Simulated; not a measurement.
# Calculations on BSiH7O

### Relaxation

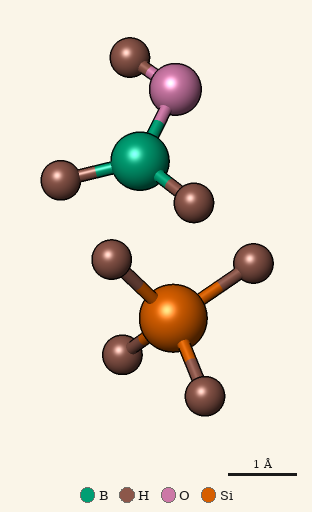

This is the input geometry for a relaxation of BSiH₇O. A ball-and-stick model, seen from a free direction.

The run was meant to prepare an end point of a later path (reaction) calculation, from a guessed geometry; whether the relaxed structure still is that end point isn't judged here.

These are results of RKS PBE-D4/cc-pVDZ, not measurements.

The input:
```yaml
crystal:
  periodic: [false, false, false]
  atoms:
    - { symbol: B, position_ang: [-0.091331, -0.428429, -0.127926] }
    - { symbol: H, position_ang: [-0.096352, -0.84975, 0.996203] }
    - { symbol: O, position_ang: [1.027765, -0.443695, -0.911567] }
    - { symbol: H, position_ang: [1.809946, -0.802957, -0.447786] }
    - { symbol: H, position_ang: [-1.095316, 0.005481, -0.661996] }
    - { symbol: Si, position_ang: [0.131417, 2.467382, 1.098232] }
    - { symbol: H, position_ang: [0.848641, 3.077169, 2.281835] }
    - { symbol: H, position_ang: [0.85287, 2.844236, -0.169582] }
    - { symbol: H, position_ang: [-1.286957, 2.97505, 1.057866] }
    - { symbol: H, position_ang: [0.120918, 0.991913, 1.244621] }
basis:
  gaussian: { orbitals: cc-pVDZ }
hamiltonian:
  xc: pbe
  dispersion: d4
relax:
  f_tol: 0.03
  max_steps: 50
output:
  orbitals: {}
```

Command:
```bash
dft run input.yaml --threads 1 --pin off --max-ram 2048MiB --backend cpu --events-out ev --progress --plain --runs-dir out
```

**Predict the outcome.**

The atom that moves furthest after the best rigid fit is H10 (0.68 Å). Largest moves by element: H 0.68 Å, Si 0.22 Å, B 0.20 Å, O 0.12 Å. Among the contacts that change: Si6–H10 1.483 → 1.510 Å, B1–H2 1.201 → 1.219 Å. After 16 accepted moves (18 points after the start) the energy has fallen by 0.127 eV. Largest force component: 0.78 eV/Å at the start, 0.025 eV/Å at the end. The line search rejected the trial steps at points 10, 17 of the run, counted from 0. Cost: 15 s on 1 thread of AMD EPYC 9R45 96-Core Processor (Zen 5) (shared host), peak memory 0.14 GiB.

Step by step:

```csv
step,"E − E(0), eV","largest force component, eV/Å",note
0,0.0000,0.7829,
1,-0.0726,0.3166,
2,-0.0910,0.1660,
3,-0.1045,0.2160,
4,-0.1126,0.0631,
5,-0.1163,0.0656,
6,-0.1176,0.0540,
7,-0.1192,0.0783,
8,-0.1209,0.0914,
9,-0.1226,0.0973,
10,-0.1222,0.1585,rejected
11,-0.1240,0.0478,
12,-0.1250,0.0335,
13,-0.1255,0.0419,
14,-0.1260,0.0549,
15,-0.1264,0.0547,
16,-0.1269,0.0483,
17,-0.1259,0.1183,rejected
18,-0.1272,0.0248,
```

The structure at the end:

```xyz
10

B    -0.0948   -0.5990   -0.2305
H    -0.1058   -1.4018    0.6874
O     0.9999   -0.4369   -1.0260
H     1.7363   -1.0196   -0.7575
H    -1.0509    0.0956   -0.5174
Si    0.1467    2.6407    1.2359
H     0.6344    3.6571    2.2403
H     1.0146    2.6872    0.0053
H    -1.2823    2.9470    0.8676
H     0.2235    1.2660    1.8548
```

After the run, drawn alike:

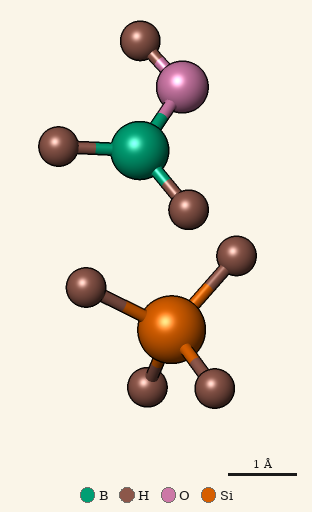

### Relaxation

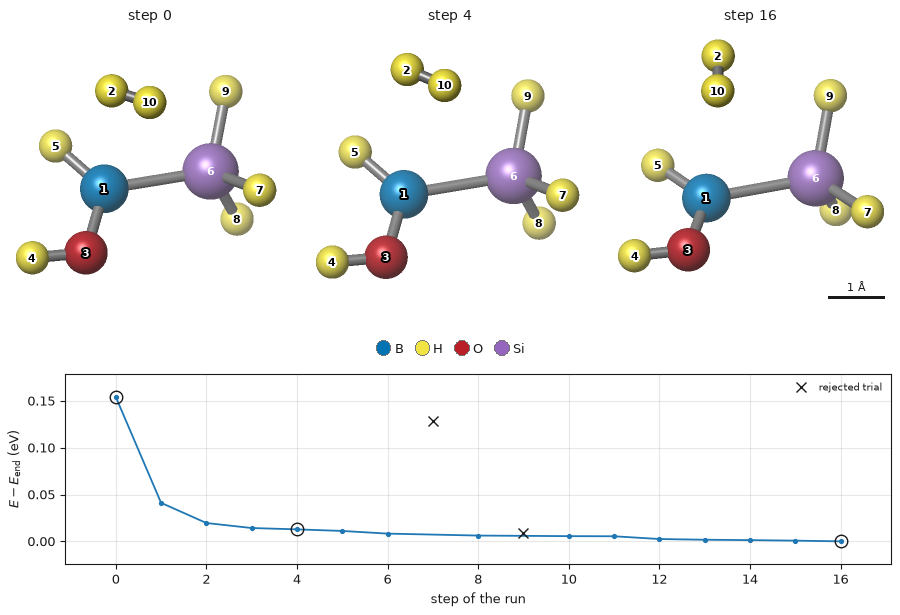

Frames of a relaxation of BSiH₇O, marked on the history of the run. Style: ball-and-stick. Shown at a tilt.

The run was meant to prepare an end point of a later path (reaction) calculation, from a guessed geometry; whether the relaxed structure still is that end point isn't judged here.

Computed with RKS PBE-D4/cc-pVDZ.

The input:
```yaml
crystal:
  periodic: [false, false, false]
  atoms:
    - { symbol: B, position_ang: [0.233391, 0.465139, -0.267721] }
    - { symbol: H, position_ang: [-0.598083, -0.334512, 1.827457] }
    - { symbol: O, position_ang: [1.460857, -0.098855, -0.486163] }
    - { symbol: H, position_ang: [1.395433, -0.987637, -0.887398] }
    - { symbol: H, position_ang: [-0.782857, -0.138469, -0.586143] }
    - { symbol: Si, position_ang: [0.191662, 2.287147, 0.501758] }
    - { symbol: H, position_ang: [1.182682, 2.451683, 1.638685] }
    - { symbol: H, position_ang: [0.547768, 3.333478, -0.53916] }
    - { symbol: H, position_ang: [-1.179362, 2.645087, 1.03666] }
    - { symbol: H, position_ang: [-0.229894, 0.21334, 2.121924] }
basis:
  gaussian: { orbitals: cc-pVDZ }
hamiltonian:
  xc: pbe
  dispersion: d4
relax:
  f_tol: 0.03
  max_steps: 50
output:
  orbitals: {}
```

Run as
```bash
dft run input.yaml --threads 1 --pin off --max-ram 2048MiB --backend cpu --events-out ev --progress --plain --runs-dir out
```

What happens along the run?

Answer. The atom that moves furthest after the best rigid fit is H10 (0.83 Å). Largest moves by element: H 0.83 Å, B 0.22 Å, Si 0.19 Å, O 0.17 Å. Among the contacts that change: B1–Si6 1.978 → 2.035 Å, H2–H10 0.723 → 0.769 Å, Si6–H7 1.517 → 1.511 Å. Among other motions, groups turn about B1–Si6 by about 30°. The energy falls by 0.154 eV in 14 accepted moves (16 points after the start). Largest force component: 1.5 eV/Å at the start, 0.014 eV/Å at the end. The line search rejected the trial steps at points 7, 9 of the run, counted from 0. The forces were under the threshold at step 12 (counted from 0), but the run went on from there. Cost: 15 s on 1 thread of AMD EPYC 9R45 96-Core Processor (Zen 5), with other jobs on the host, peak memory 0.14 GiB. From step 0 to 4: H10 moves most (0.56 Å), energy −0.141 eV. From step 4 to 16: H10 moves most (0.49 Å), energy −0.013 eV.

```tsv
step	E − E(0), eV	largest force component, eV/Å	note
0	0.0000	1.4742	
1	-0.1131	0.3925	
2	-0.1346	0.1835	
3	-0.1400	0.1000	
4	-0.1414	0.0588	
5	-0.1431	0.0819	
6	-0.1460	0.0331	
7	-0.0262	2.0232	rejected
8	-0.1480	0.0487	
9	-0.1448	0.5037	rejected
10	-0.1487	0.1007	
11	-0.1488	0.2093	
12	-0.1517	0.0254	
13	-0.1525	0.1099	
14	-0.1529	0.1563	
15	-0.1535	0.1102	
16	-0.1542	0.0138
```

Limits of the set-up: the start holds two separate molecules, 2.4 Å apart at their closest, whose relative position is a soft coordinate.

### Path

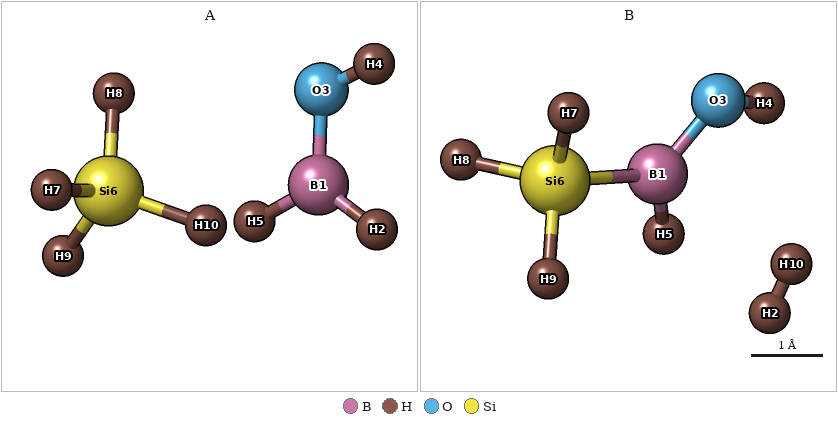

The two relaxed end points of a path for BSiH7O, made up at the start of BH₃O and SiH4. A ball-and-stick model, seen from a free direction.

Theory: RKS PBE-D4/cc-pVDZ.

Run with 5 movable images; climbing image; force threshold 0.03 eV/Å; iteration limit 60.

Start:
```xyz
10

B    -0.0969   -0.5995   -0.2283
H    -0.1202   -1.3992    0.6921
O     1.0057   -0.4455   -1.0144
H     1.7367   -1.0311   -0.7374
H    -1.0468    0.0990   -0.5259
Si    0.1480    2.6437    1.2298
H     0.6318    3.6608    2.2354
H     1.0271    2.6817    0.0070
H    -1.2761    2.9560    0.8478
H     0.2122    1.2706    1.8538
```

End:
```xyz
10

B     0.3825    0.6390   -0.4467
H    -1.0070   -0.5663    2.1946
O     1.5772   -0.0151   -0.3543
H     1.5747   -0.8563   -0.8538
H    -0.5360    0.1612   -1.0996
Si    0.1816    2.4307    0.4975
H     1.2980    2.7407    1.4680
H     0.1384    3.5425   -0.5318
H    -1.1315    2.4896    1.2486
H    -0.2564   -0.7295    2.2374
```

Q: Predict the minimum-energy path and its barrier.

A: Forward barrier 0.97 eV, backward barrier 0.61 eV, with image 3 at the top; the reaction energy is +0.36 eV. Breaking: B1–H2 (1.22 → 1.32 at the top → 3.22 Å), Si6–H10 (1.51 → 2.02 at the top → 3.63 Å). Forming: B1–Si6 (3.56 → 2.11 at the top → 2.04 Å), H2–H10 (2.93 → 1.11 at the top → 0.77 Å). The band converged in 22 iterations. The largest component of the band force went from 15 to 0.03 eV/Å. The climbing image converged on the top of the path. Its vibrational analysis gives one imaginary mode (788i cm⁻¹), as a transition state must have.

Energies of the converged images:

| image | path (Å) | E (eV) |
| --- | --- | --- |
| 0 | 0.00 | 0.000 |
| 1 | 1.03 | 0.023 |
| 2 | 2.06 | 0.321 |
| 3 | 3.09 | 0.973 |
| 4 | 3.95 | 0.569 |
| 5 | 4.80 | 0.378 |
| 6 | 5.65 | 0.358 |

The geometry at the top of the path:

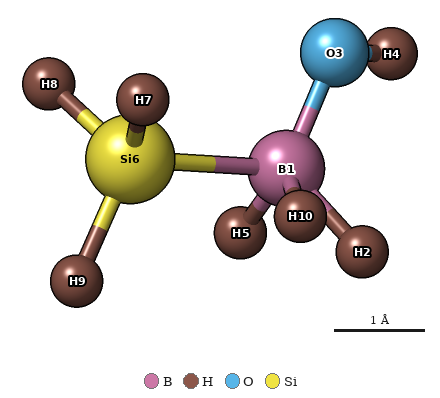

Limits of the set-up: the start holds two separate molecules, 2.8 Å apart at their closest, whose relative position is a soft coordinate.

The run took 86 s on 1 thread of AMD EPYC 9R45 96-Core Processor (Zen 5), with other jobs on the host, peak memory 0.14 GiB.
